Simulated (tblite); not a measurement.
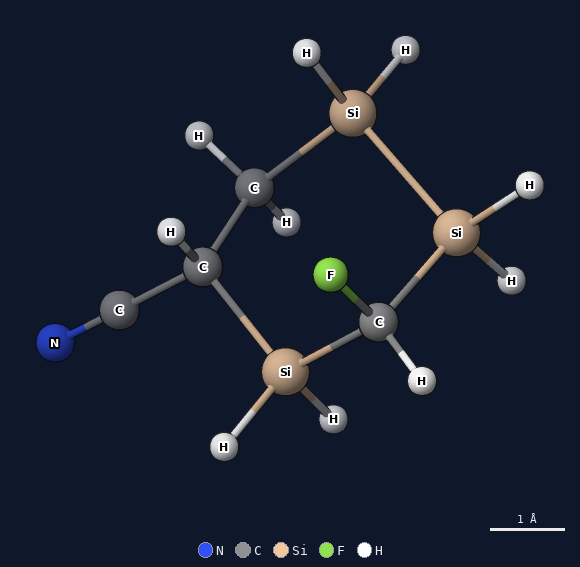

C$_{4}$H$_{10}$FNSi$_{3}$, before the relaxation. Style: ball-and-stick. Shown at a tilt.

Computed with GFN2-xTB geometry optimisation, gas phase (tblite 0.8.0).

```xyz
19

N    -3.7803   -0.1821   -1.2634
C    -2.7701   -0.0957   -0.7322
C    -1.4552    0.0200   -0.0316
C    -0.7950    1.3714   -0.4411
Si    0.7914    1.8076    0.4978
Si    2.1308   -0.0768    0.2146
C     1.1068   -1.5440    0.6386
F     0.7307   -1.4531    1.9536
Si   -0.4186   -1.5486   -0.4094
H    -1.6528    0.0188    1.0519
H    -1.5054    2.1837   -0.2634
H    -0.5803    1.3685   -1.5077
H     0.4707    2.0285    1.9345
H     1.4207    3.0210   -0.1018
H     3.3427    0.0316    1.0803
H     2.5885   -0.1415   -1.1864
H     1.6675   -2.4757    0.5298
H    -0.0686   -1.5693   -1.8543
H    -1.2331   -2.7551   -0.1171
```

> Where does the relaxation end?

H16 moves most after the best rigid fit: 0.27 Å. By element the largest moves are H 0.27 Å, Si 0.17 Å, F 0.13 Å, C 0.12 Å, N 0.11 Å. Some distances before and after: Si6–C7 1.839 → 1.930 Å, C7–Si9 1.851 → 1.916 Å, C2–C3 1.494 → 1.432 Å, C7–F8 1.371 → 1.407 Å. Bond angles that change, for instance: Si5–Si6–H15 109.7° → 117.2°, Si6–C7–Si9 109.3° → 116.5°, Si5–Si6–H16 109.2° → 116.0°. The energy falls by 36.4 kJ/mol in 65 geometry steps. The run took 0.68 s on 1 thread of Arm Neoverse V1, on a shared host.

History of the run:

| step | E − E(0), kJ/mol |
| --- | --- |
| 0 | 0.00 |
| 1 | -17.91 |
| 2 | -13.96 |
| 3 | -27.16 |
| 4 | -28.21 |
| 5 | -30.71 |
| 6 | -31.42 |
| 7 | -32.29 |
| 8 | -32.87 |
| 9 | -33.50 |
| 10 | -33.97 |
| 13 | -34.85 |
| 16 | -35.20 |
| 19 | -35.36 |
| 22 | -35.49 |
| 24 | -35.57 |
| 27 | -35.72 |
| 30 | -35.88 |
| 33 | -35.96 |
| 36 | -36.03 |
| 39 | -36.09 |
| 42 | -36.16 |
| 45 | -36.21 |
| 48 | -36.27 |
| 51 | -36.30 |
| 53 | -36.33 |
| 56 | -36.35 |
| 59 | -36.38 |
| 62 | -36.39 |
| 65 | -36.40 |

Final geometry:

```xyz
19

N    -3.7632   -0.1455   -1.1651
C    -2.7508   -0.0647   -0.6359
C    -1.4618    0.0450   -0.0212
C    -0.7944    1.3497   -0.4899
Si    0.7845    1.8017    0.4974
Si    2.2555    0.0260    0.2619
C     1.1410   -1.5277    0.5274
F     0.7967   -1.5505    1.8913
Si   -0.5082   -1.5713   -0.4461
H    -1.6206    0.0853    1.0628
H    -1.5199    2.1639   -0.4004
H    -0.5622    1.2696   -1.5547
H     0.3578    2.0585    1.8815
H     1.2712    3.0766   -0.0455
H     3.3520   -0.0684    1.2309
H     2.8334   -0.1601   -1.0774
H     1.6963   -2.4547    0.3641
H    -0.2060   -1.6104   -1.8792
H    -1.3110   -2.7136   -0.0092
```

After the run, drawn alike:

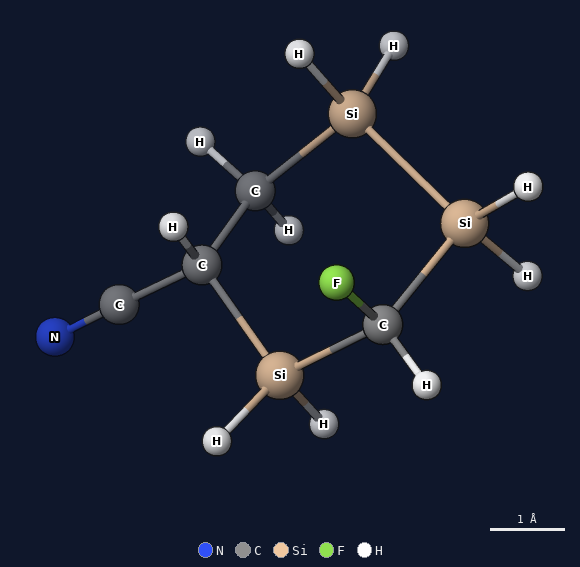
